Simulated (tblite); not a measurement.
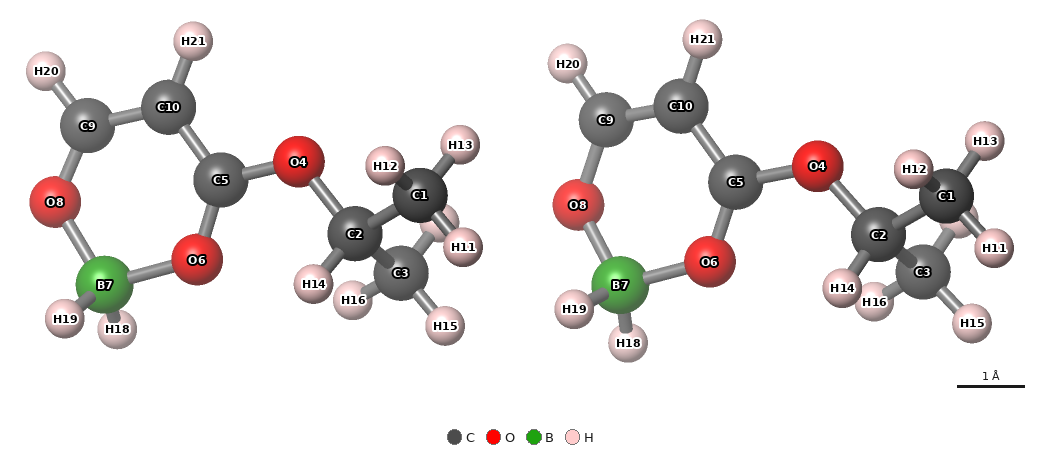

Two geometries of C₆H₁₁BO₃, drawn at one scale. One is the start of a relaxation, the other its converged end. The picture is a ball-and-stick view, seen at a tilt.

These are results of tblite, GFN2-xTB geometry optimisation, gas phase, not measurements. 

Which one is relaxed?

Answer. The left one is the relaxed one. After 95 geometry steps the energy has fallen by 17.8 kcal/mol. The atom that moves furthest after the best rigid fit is an H atom (0.27 Å). By element the largest moves are H 0.27 Å, O 0.26 Å, C 0.14 Å, B 0.08 Å. Some distances before and after: C–O 1.391 → 1.269 Å, C–O 1.399 → 1.320 Å, C–C 1.471 → 1.411 Å, B–O 1.514 → 1.560 Å. Among the angles between lasting bonds that change: H–B–H 109.7° → 115.8°, C–O–C 123.8° → 118.7°, O–C–C 120.9° → 125.7°.

The GFN2-xTB geometry optimisation behind this (21 atoms in its input) took 0.7 s (wall time) on one thread of Arm Neoverse V1, with a peak memory of 0.18 GiB. The host was shared with other jobs.
